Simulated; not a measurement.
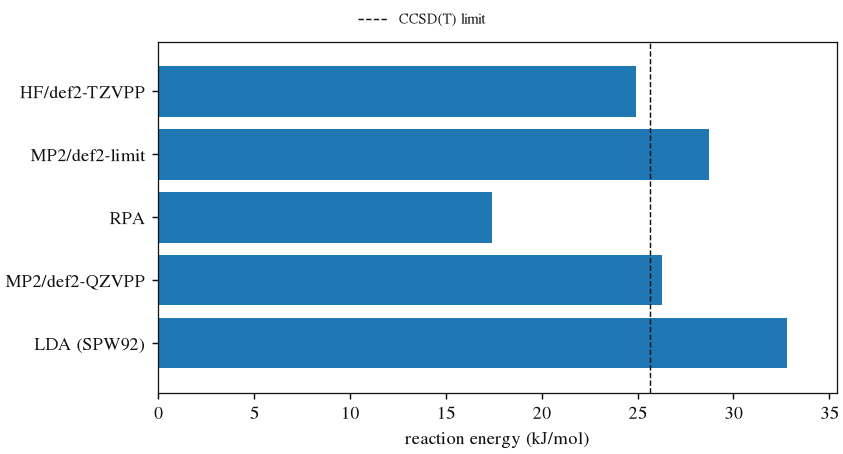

Electronic reaction energy of GeH₂BrF ([F][GeH2][Br]) + SiH₄O (O[SiH3]) → GeSiH₅OF ([F][GeH2][O][SiH3]) + HBr (Br) (SMILES in brackets) at several levels (functionals in def2-TZVPP unless a basis is named), isolated molecules at PBE0-D4 triple-zeta geometries, minima by their frequencies, no zero-point or thermal terms. The line is frozen-core CCSD(T) at the basis limit (MP2 extrapolated from triple and quadruple zeta, plus CCSD(T) less MP2 in a smaller set). RPA holds a correlation term that converges slowly with the basis, so part of the distance to the limit is basis error. The distance of MP2/def2-QZVPP to the limit includes basis error. The limit lies 4.4 kJ/mol from CCSD(T)/def2-TZVPP, so the line itself is uncertain by a part of that.

Q: Which level comes closest to the line (CCSD(T) limit), and which misses most?

A: Closest MP2/def2-QZVPP (26.3 kJ/mol), against 25.7 kJ/mol; farthest RPA (17.4 kJ/mol).

Q: Give the values.

A:
| level | kJ/mol | less CCSD(T) limit |
| --- | --- | --- |
| HF/def2-TZVPP | 24.9 | −0.7 |
| MP2/def2-limit | 28.8 | 3.1 |
| RPA | 17.4 | −8.3 |
| MP2/def2-QZVPP | 26.3 | 0.6 |
| LDA (SPW92) | 32.8 | 7.1 |
| CCSD(T) limit | 25.7 | 0.0 |

Note: no scalar relativity up to krypton; outer-core shells are correlated without core-valence functions, which makes the correlated values less sure; one conformer of each flexible molecule.
